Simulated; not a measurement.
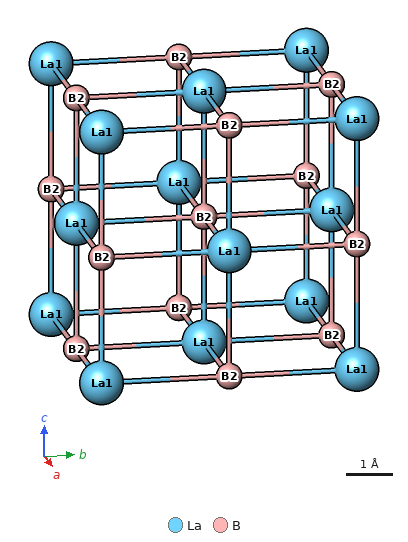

The input geometry (ball-and-stick view of the cell 4 times as large as that of the calculation, set on its symmetry axes, seen at an oblique angle; atoms are numbered from 1 in the order of the input). An atom can appear more than once, as a periodic image. Near neighbours in the periodic cell (some may lie outside the picture): La has 6 B at 2.83 Å; B has 6 La at 2.83 Å.

Run report: LaB, geometry relaxation

System: LaB (Fm-3m, 2 atoms in the cell).
Method: DFT PBE, scalar-relativistic, plane waves, PAW, no spin polarisation.

The structure was made by a generator, so it may or may not be a known phase. Figures and captions count atoms from 1; the log counts them from 0 in places.

### Input file
```yaml
crystal:
  lattice:
    - [0.0, 2.8310044556, 2.8310044556]
    - [2.8310044556, 0.0, 2.8310044556]
    - [2.8310044556, 2.8310044556, 0.0]
  atoms:
    - { symbol: La, position: [0.0, 0.0, 0.0] }
    - { symbol: B, position: [0.5, 0.5, 0.5] }
basis:
  ecutwfc: 420
kpoints:
  mp_grid: { grid: [18, 18, 18] }
hamiltonian:
  xc: pbe
scf:
  occupations: { method: gaussian, width: 0.1 }
output:
  forces: true
  stress: true
  eigenvalues: true
  write_density: true
  write_potential: true
  elf: true
  volumetric_format: npy
relax:
  adjacent_minimum: "off"
  f_tol: 0.01
  max_steps: 80
  cell: { stress_tol: 0.05 }
```

Launched with:
```bash
dft run input.yaml --threads 1 --pin off --max-ram 2560MiB --backend cpu --events-out ev --progress --plain --runs-dir out
```

### The program's output
```
Engine: dft, aarch64-unknown-linux-gnu
Pseudopotentials: kind: paw
Pseudopotential: La, paw, valence charge 11, recommended cutoff 420 eV (normal), La.paw
Pseudopotential: B, paw, valence charge 3, recommended cutoff 420 eV (normal), B.paw
Functional definition: PBE
  parameter kappa = 0.804
  parameter beta = 0.06672455060314922
  exchange = pbe_x(kappa = kappa, mu = beta*pi^2/3)
  correlation = pbe_c(beta = beta)
Crystal: 2 atoms, lattice volume = 45.379 Å³
Basis set: ecut = 420 eV, 893 PW (Γ), exchange–correlation on 54×54×54 points (8 copies of the dense FFT grid, shifted against one another)
Bands: 11, of which v1, the nominal top of the filled ones, is band 7 counted from 1 (6 counted from 0)
Symmetry: 48 space group operations
Space group: Fm-3m (ITA 225), of the structure as read, at distance tolerance 3.6e-5 Å
k-points: 195 of 5832
Non-local potential: La, projectors of the file, l = 0: 3, l = 1: 2, l = 2: 2, l = 3: 3
Non-local potential: B, projectors of the file, l = 0: 2, l = 1: 2, l = 2: 1
PAW form: soft (Blöchl's): semilocal exchange-correlation on the pseudo side does not see the compensation charge
PAW one-centre angular grid: La, 590 points (default); XC on 64 Gauss nodes
PAW one-centre angular grid: B, 110 points (default); XC on 64 Gauss nodes
Initial density: superposition of atomic densities (neutral atoms: chi_scale 0, normalization atom), corrected by the library's trained network
Initial wavefunctions: pseudopotential atomic-orbital guess
Functional: x = pbe(κ = 0.804, μ = 0.2195149727645171), c = pbe(β = 0.06672455060314922)
SCF iter   1: F=—  HF=-6404.868852 eV  |F-HF|=—  |Δ(HF+E_count)|=         —  Δρ=2.29e-3  dr2=2.67e-3  ethr=1.77e-3  ⟨swp⟩=3.6  Hψ=10399  notcnv=0
preconditioner: auto → Kerker (q_TF=auto, 2.243 Å⁻¹)  [metal: Δε(μ)=0.005 eV  Ē_g=10.750 eV  σ=0.100 eV  W_gap=0.03  n_scr=14 (ndim 8)  ℏωp=19.1 eV  f_vac=0.000  D(μ)=6.02/eV (n_scr^D=88)]
SCF iter   2: F=—  HF=-6404.868574 eV  |F-HF|=—  |Δ(HF+E_count)|=   2.78e-4  Δρ=1.19e-3  dr2=6.12e-4  ethr=1.91e-5  ⟨swp⟩=2.4  Hψ=4938  notcnv=0
SCF iter   3: F=—  HF=-6404.868748 eV  |F-HF|=—  |Δ(HF+E_count)|=   1.73e-4  Δρ=3.53e-4  dr2=6.53e-5  ethr=4.37e-6  ⟨swp⟩=1.8  Hψ=2621  notcnv=0
SCF iter   4: F=—  HF=-6404.868778 eV  |F-HF|=—  |Δ(HF+E_count)|=   3.04e-5  Δρ=6.69e-5  dr2=2.33e-6  ethr=4.67e-7  ⟨swp⟩=2.2  Hψ=2627  notcnv=0
iter 5 did not close the SCF: its close was put off for the readings that it lacked (scf_convergence_deferred on its scf_iter line)
SCF iter   5: F=-6404.868779 eV  HF=-6404.868779 eV  |F-HF|=2.07e-8  |Δ(HF+E_count)|=   1.24e-6  Δρ=1.12e-5  dr2=3.18e-8  ethr=1.66e-8  ⟨swp⟩=2.0  Hψ=3304  notcnv=0
SCF iter   6: F=-6404.868779 eV  HF=-6404.868779 eV  |F-HF|=8.98e-10  |Δ(HF+E_count)|=   2.43e-8  Δρ=1.72e-6  dr2=5.79e-10  ethr=2.27e-10  ⟨swp⟩=6.2  Hψ=12318  notcnv=0
SCF 1 converged in 6 iterations: F = -6404.868779 eV  dr2 = 5.79e-10
  greatest PAW one-centre occupation: 0.973 electrons in one spin orbital (limit 2), on the La atom at site 0 (counted from 0), in its partial waves of l = 0
relax step   1: F+E_penalty+E_count = -6404.86877933 eV  Δ(F+E_penalty+E_count) = +0.000e0 eV  max|allowed force component| = 2.547e-30 eV/Å  Δτ_max = 0.0000 Å  P = +0.232 GPa  Ω = 45.379 Å³  (6 SCF iters, dr2 threshold 1.00e-7 eV, accepted)
Crystal: 2 atoms, lattice volume = 45.842 Å³
Initial density: handed on by an earlier stage of this run
Initial wavefunctions: those handed on with the density
iter 1 solved again at ethr=2.48e-6 eV; its pass at ethr=3.10e-3 eV (dr2=3.47e-4 eV) is discarded
SCF iter   1: F=—  HF=-6404.868578 eV  |F-HF|=—  |Δ(HF+E_count)|=         —  Δρ=6.20e-4  dr2=3.16e-4  ethr=2.48e-6  ⟨swp⟩=2.2  Hψ=20963  notcnv=0
preconditioner: auto → Kerker (q_TF=auto, 2.239 Å⁻¹)  [metal: Δε(μ)=0.006 eV  Ē_g=10.720 eV  σ=0.100 eV  W_gap=0.04  n_scr=14 (ndim 8)  ℏωp=19.0 eV  f_vac=0.000  D(μ)=6.09/eV (n_scr^D=88)]
SCF iter   2: F=—  HF=-6404.868511 eV  |F-HF|=—  |Δ(HF+E_count)|=   6.71e-5  Δρ=2.52e-4  dr2=4.42e-5  ethr=2.26e-6  ⟨swp⟩=1.9  Hψ=2541  notcnv=0
SCF iter   3: F=—  HF=-6404.868514 eV  |F-HF|=—  |Δ(HF+E_count)|=   3.49e-6  Δρ=6.28e-5  dr2=1.76e-6  ethr=3.16e-7  ⟨swp⟩=2.0  Hψ=2728  notcnv=0
SCF iter   4: F=—  HF=-6404.868515 eV  |F-HF|=—  |Δ(HF+E_count)|=   4.48e-7  Δρ=1.40e-5  dr2=1.37e-7  ethr=9.63e-10  ⟨swp⟩=10.5  Hψ=18548  notcnv=0
SCF iter   5: F=-6404.868515 eV  HF=-6404.868515 eV  |F-HF|=1.30e-9  |Δ(HF+E_count)|=   1.83e-8  Δρ=2.69e-6  dr2=3.11e-9  ethr=9.63e-10  ⟨swp⟩=7.9  Hψ=13872  notcnv=0
SCF 2 converged in 5 iterations: F = -6404.868515 eV  dr2 = 3.11e-9
  greatest PAW one-centre occupation: 0.974 electrons in one spin orbital (limit 2), on the La atom at site 0 (counted from 0), in its partial waves of l = 0
relax step   2: F+E_penalty+E_count = -6404.86851461 eV  Δ(F+E_penalty+E_count) = +2.647e-4 eV  max|allowed force component| = 5.259e-31 eV/Å  Δτ_max = 0.0000 Å  P = -0.325 GPa  Ω = 45.842 Å³  energy of the carried Pulay correction = -1.247e-4 eV  (5 SCF iters, dr2 threshold 1.35e-7 eV, rejected (line search))
Crystal: 2 atoms, lattice volume = 45.571 Å³
iter 1 solved again at ethr=8.22e-7 eV; its pass at ethr=3.10e-3 eV (dr2=1.15e-4 eV) is discarded
SCF iter   1: F=—  HF=-6404.868878 eV  |F-HF|=—  |Δ(HF+E_count)|=         —  Δρ=3.58e-4  dr2=1.04e-4  ethr=8.22e-7  ⟨swp⟩=2.2  Hψ=20966  notcnv=0
preconditioner: auto → Kerker (q_TF=auto, 2.241 Å⁻¹)  [metal: Δε(μ)=0.012 eV  Ē_g=10.734 eV  σ=0.100 eV  W_gap=0.07  n_scr=14 (ndim 8)  ℏωp=19.1 eV  f_vac=0.000  D(μ)=6.05/eV (n_scr^D=88)]
SCF iter   2: F=—  HF=-6404.868856 eV  |F-HF|=—  |Δ(HF+E_count)|=   2.24e-5  Δρ=1.46e-4  dr2=1.46e-5  ethr=7.46e-7  ⟨swp⟩=1.9  Hψ=2539  notcnv=0
SCF iter   3: F=—  HF=-6404.868865 eV  |F-HF|=—  |Δ(HF+E_count)|=   9.65e-6  Δρ=3.60e-5  dr2=5.77e-7  ethr=1.04e-7  ⟨swp⟩=2.0  Hψ=2727  notcnv=0
SCF iter   4: F=—  HF=-6404.868865 eV  |F-HF|=—  |Δ(HF+E_count)|=   1.28e-7  Δρ=7.98e-6  dr2=4.41e-8  ethr=4.12e-9  ⟨swp⟩=2.1  Hψ=3351  notcnv=0
SCF iter   5: F=—  HF=-6404.868865 eV  |F-HF|=—  |Δ(HF+E_count)|=   6.07e-9  Δρ=1.53e-6  dr2=1.04e-9  ethr=3.15e-10  ⟨swp⟩=2.8  Hψ=3592  notcnv=0
SCF iter   6: F=—  HF=-6404.868865 eV  |F-HF|=—  |Δ(HF+E_count)|=  4.27e-10  Δρ=2.11e-7  dr2=2.02e-11  ethr=7.42e-12  ⟨swp⟩=2.3  Hψ=2973  notcnv=0
SCF iter   7: F=-6404.868865 eV  HF=-6404.868865 eV  |F-HF|=1.82e-12  |Δ(HF+E_count)|=  1.36e-11  Δρ=5.39e-8  dr2=8.20e-13  ethr=1.00e-12  ⟨swp⟩=5.5  Hψ=8816  notcnv=0
SCF 3 converged in 7 iterations: F = -6404.868865 eV  dr2 = 8.20e-13
relax step   3: F+E_penalty+E_count = -6404.86886518 eV  Δ(F+E_penalty+E_count) = -8.585e-5 eV  max|allowed force component| = 1.122e-30 eV/Å  Δτ_max = 0.0000 Å  P = -0.002 GPa  Ω = 45.571 Å³  energy of the carried Pulay correction = -5.181e-5 eV  (7 SCF iters, accepted)
Initial wavefunctions: pseudopotential atomic-orbital guess (no wavefunctions were taken with the density)
iter 1 solved again at ethr=6.07e-8 eV; its pass at ethr=3.10e-3 eV (dr2=8.50e-6 eV) is discarded
SCF iter   1: F=—  HF=-6404.868905 eV  |F-HF|=—  |Δ(HF+E_count)|=         —  Δρ=3.81e-6  dr2=7.33e-10  ethr=6.07e-8  ⟨swp⟩=3.0  Hψ=16750  notcnv=0
eigensolver tolerance schedule: the retry pair's looser diagonalisation over-reported the residual by 11598.14 of it (diagonalisation noise at 0.29 of the residual, at the tolerance the schedule requests for it); recorded, not acted on — ethr = c·dr2/N_el stays at c = 1.0e-1
preconditioner: auto → Kerker (q_TF=auto, 2.241 Å⁻¹)  [metal: Δε(μ)=0.012 eV  Ē_g=10.731 eV  σ=0.100 eV  W_gap=0.07  n_scr=14 (ndim 8)  ℏωp=19.1 eV  f_vac=0.000  D(μ)=6.04/eV (n_scr^D=88)]
SCF iter   2: F=—  HF=-6404.868917 eV  |F-HF|=—  |Δ(HF+E_count)|=   1.24e-5  Δρ=2.07e-6  dr2=2.36e-10  ethr=5.23e-12  ⟨swp⟩=3.0  Hψ=4425  notcnv=0
SCF iter   3: F=—  HF=-6404.868917 eV  |F-HF|=—  |Δ(HF+E_count)|=   2.93e-9  Δρ=3.21e-7  dr2=8.47e-11  ethr=1.69e-12  ⟨swp⟩=2.1  Hψ=3435  notcnv=0
SCF iter   4: F=—  HF=-6404.868917 eV  |F-HF|=—  |Δ(HF+E_count)|=  1.64e-11  Δρ=1.85e-7  dr2=2.45e-11  ethr=1.00e-12  ⟨swp⟩=1.0  Hψ=2145  notcnv=0
SCF iter   5: F=-6404.868917 eV  HF=-6404.868917 eV  |F-HF|=2.73e-12  |Δ(HF+E_count)|=  3.64e-12  Δρ=1.50e-8  dr2=7.87e-14  ethr=1.00e-12  ⟨swp⟩=5.4  Hψ=8517  notcnv=0
SCF 4 converged in 5 iterations: F = -6404.868917 eV  dr2 = 7.87e-14
relax step   4: F+E_penalty+E_count = -6404.86891747 eV  Δ(F+E_penalty+E_count) = -5.229e-5 eV  max|allowed force component| = 6.327e-31 eV/Å  Δτ_max = 0.0000 Å  P = -0.000 GPa  Ω = 45.571 Å³  stress off target by 1.98e-4 GPa  SCF on the basis re-selected at this cell (its energy is not comparable with the rows above)  (5 SCF iters)
```

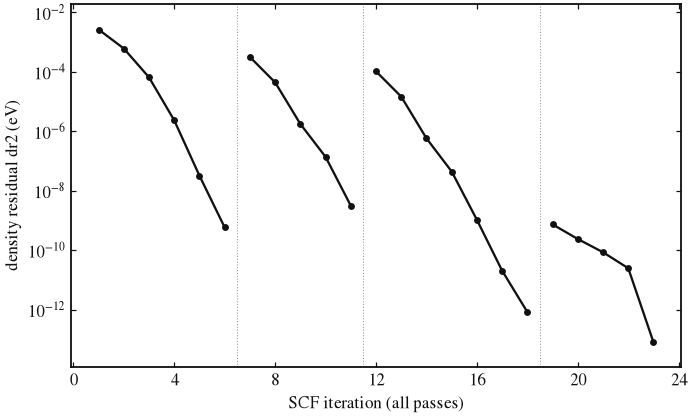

Convergence of the self-consistent field: density residual dr2 against the SCF iteration. The dotted lines part the SCF passes of the relaxation: geometry steps, rejected trials and re-solves on a re-selected basis. The passes take 6, 5, 7 and 5 iterations.

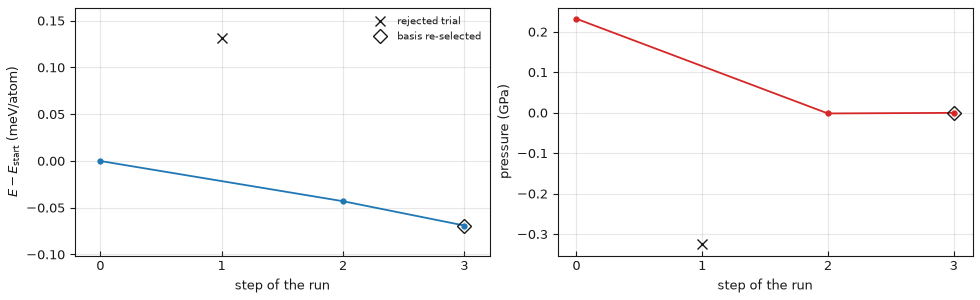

Progress of the relaxation, step by step (the first geometry is step 0 here and step 1 in the log). No atom moves by more than 0.005 Å relative to the cell. The volume changes by +0.4 %, with a = b = c 5.662 → 5.670 Å (+0.1 %). The space group stays Fm-3m (No. 225). The energy falls by next to nothing (0.0 meV per atom) in 2 geometry steps. All forces vanish by symmetry, so only the cell relaxes. The pressure goes from 0.23 to 0.00 GPa. The line search rejected the trial step at point 1 (counted from 0) and went back. A last SCF at the same geometry on a re-selected plane-wave basis shifts the energy by next to nothing (0.0 meV per atom).

```
basis re-selected at this cell: Δ(F+E_penalty+E_count) = -5.229e-5 eV, ΔP = +0.001 GPa vs the last step (what re-selecting the basis moved, of the pressure what is left beyond the Pulay correction that the steps carried, after the strain that the cell walked since its last selection, with what the two solves' SCF thresholds leave and, on support functions, any second-order correction that the steps lacked; it is no measure of the basis error at this ecutwfc). This SCF's stress stands 1.98e-4 GPa from its target on what of the cell is left free (relax.cell.stress_tol is 5.00e-2 GPa) and its largest allowed force component is 6.33e-31 eV/Å (relax.f_tol is 1.00e-2 eV/Å): within both
SCF converged after 5 iterations
Free energy (F): -6404.868917 eV
Harris-Foulkes:  -6404.868917 eV  (|F-HF|=2.73e-12)
Internal energy: -6404.838695 eV  (E = F + TS)
E sigma→0 (E₀):  -6404.853806 eV
Entropy (-TS):   -0.030223 eV (-15.111 meV/atom)
Fermi energy:    9.515582 eV
--- Per-component energies (eV) ---
  E_band       = -35.134035
  E_kinetic    = 234.155720
  E_local      = -341.740497  (includes V_loc(G=0)·N_el)
  E_nonlocal   = 108.396889
  E_hartree    = 106.213497
  E_xc         = -169.375813
  E_vxc        = -182.921318  (∫ρ·V_xc dr)
  E_paw        = -5494.310115  (= ΣΔE_a)
  E_vpaw       = -65.451822  (= ΣTr[D̂ρ^β])
  E_aug_tail   = -0.000002  (compensation charges beyond the density's cutoff)
  E_ewald      = -848.178375
  E_smearing   = -0.030223  (= −TS)
  E_closure    = 0.000000  (closes the sum)
  Σ components = -6404.868917   (vs F -6404.868917, Δ=0.00e0)
--- Forces (eV/Å), atoms counted from 1 ---
  atom   1  La     0.00000000    -0.00000000     0.00000000
  atom   2  B      0.00000000    -0.00000000     0.00000000
  max |Σ_I F_I| component: 1.76e-30 eV/Å
--- Stress (GPa, compression-positive) ---
       -0.000198      -0.000000      -0.000000
       -0.000000      -0.000198       0.000000
       -0.000000       0.000000      -0.000198
  P = ⅓ Tr σ = -0.0002 GPa (-0.002 kbar)
--- Band table (eV; the first three rows and the last of 195) ---
  k-point 0: bands = ["-22.1652", "-5.5139", "-5.5139", "-5.5139", "3.1387", "10.6337", "10.6337", "10.6337", "11.6863", "11.6863", "11.6863"]
  k-point 1: bands = ["-22.1623", "-5.5473", "-5.5165", "-5.5165", "3.2018", "10.4851", "10.5324", "10.5324", "11.6090", "11.7293", "11.7293"]
  k-point 2: bands = ["-22.1539", "-5.6418", "-5.5242", "-5.5242", "3.3837", "10.1026", "10.2753", "10.2753", "11.5333", "11.8385", "11.8385"]
  k-point 194: bands = ["-22.0348", "-6.1379", "-6.0509", "-5.8689", "4.3729", "8.9194", "9.5322", "9.6842", "11.8028", "12.0960", "12.5347"]
--- Relaxed structure (3 steps of the walk, 2 accepted, 1 SCFs on fresh bases) ---
  F+E_penalty+E_count = -6404.86891747 eV   max|allowed force component| = 6.327e-31 eV/Å   (the final SCF, on the basis selected at the relaxed cell)
  cell:  # Å, volume = 45.5706 Å³
    - [-2.0381488131582358e-34, 2.8349894963331783, 2.8349894963331783]
    - [2.8349894963331783, -8.152595252632943e-34, 2.8349894963331783]
    - [2.8349894963331783, 2.8349894963331783, -1.0190744065791178e-33]
  atoms:
    - { symbol: La, position: [4.672689032915243e-48, -4.833816240946803e-48, -5.478325073073042e-48] }
    - { symbol: B, position: [0.5, 0.5, 0.5] }
```

### Trajectory as extended XYZ (Å, eV, eV/Å), 4 frames, from step=1 to step=4
```
2
Lattice="0.0000 2.8310 2.8310 2.8310 0.0000 2.8310 2.8310 2.8310 0.0000" Properties=species:S:1:pos:R:3:forces:R:3 step=1 energy=-6404.86878 pressure_GPa=0.23
La    0.0000    0.0000    0.0000    0.0000   0.0000   0.0000
B     2.8310    2.8310    2.8310    0.0000   0.0000   0.0000
2
Lattice="0.0000 2.8406 2.8406 2.8406 0.0000 2.8406 2.8406 2.8406 0.0000" Properties=species:S:1:pos:R:3:forces:R:3 step=2 energy=-6404.86852 pressure_GPa=-0.32 accepted=F
La    0.0000    0.0000    0.0000    0.0000   0.0000   0.0000
B     2.8406    2.8406    2.8406    0.0000   0.0000   0.0000
2
Lattice="0.0000 2.8350 2.8350 2.8350 0.0000 2.8350 2.8350 2.8350 0.0000" Properties=species:S:1:pos:R:3:forces:R:3 step=3 energy=-6404.86887 pressure_GPa=-0.00
La    0.0000    0.0000    0.0000    0.0000   0.0000   0.0000
B     2.8350    2.8350    2.8350    0.0000   0.0000   0.0000
2
Lattice="0.0000 2.8350 2.8350 2.8350 0.0000 2.8350 2.8350 2.8350 0.0000" Properties=species:S:1:pos:R:3:forces:R:3 step=4 energy=-6404.86892 pressure_GPa=-0.00
La    0.0000    0.0000    0.0000    0.0000   0.0000   0.0000
B     2.8350    2.8350    2.8350    0.0000   0.0000   0.0000
```

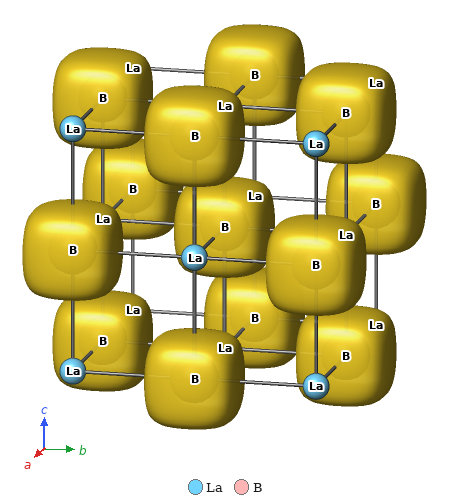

Isosurface of the electron localisation function at 0.6 (yellow), seen slightly off an axis. Core shells and regions of very low density are left out. Sticks mark near contacts. The outline is the cell set on symmetry axes. Values along the shortest contacts: La–B (2.83 Å): the ELF peaks at about 0.80 in the valence shell of B, 0.8 Å from its nucleus, and drops to about 0.25 between the two atoms; no shared pair; the contact is polar. The fields are those of the smooth PAW valence density.

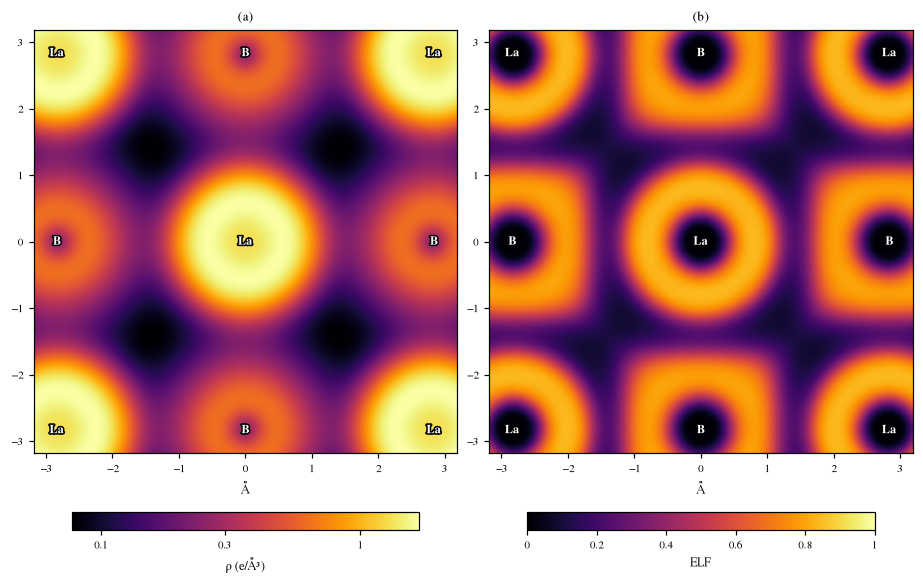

(a) valence electron density; (b) ELF on the (010) plane of the conventional cell. The section cuts through La and B sites. La–B (2.83 Å): the density is about 0.25 e/Å³ at the midpoint; the ELF peaks at about 0.80 in the valence shell of B, 0.8 Å from its nucleus, and drops to about 0.25 between the two atoms (no shared pair; the contact is polar). Away from the nuclei the density in this plane falls to 0.08 e/Å³ at its lowest. The strong features right at La lie inside the PAW spheres (semicore, d or f shells) and say nothing about bonding.

### Summary

| quantity | value |
| --- | --- |
| outcome | converged |
| space group (tolerance 0.01 Å) | Fm-3m (225) |
| electrons treated | 14 |
| free energy | −6404.8689 eV |
| Fermi energy | 9.516 eV |
| gap on the k-point mesh | none (metallic) |
| pressure | 0.00 GPa |
| final volume | 45.57 Å³ |
| largest force (length of the vector) at the end | under 0.001 eV/Å |
| final cell | a = 4.009 Å, b = 4.009 Å, c = 4.009 Å, α = 60.00°, β = 60.00°, γ = 60.00° |
| hardware | 1 thread of Arm Neoverse N1, 54 GiB of memory available, shared host |
| wall time | 50 s |
| peak memory | 0.41 GiB |
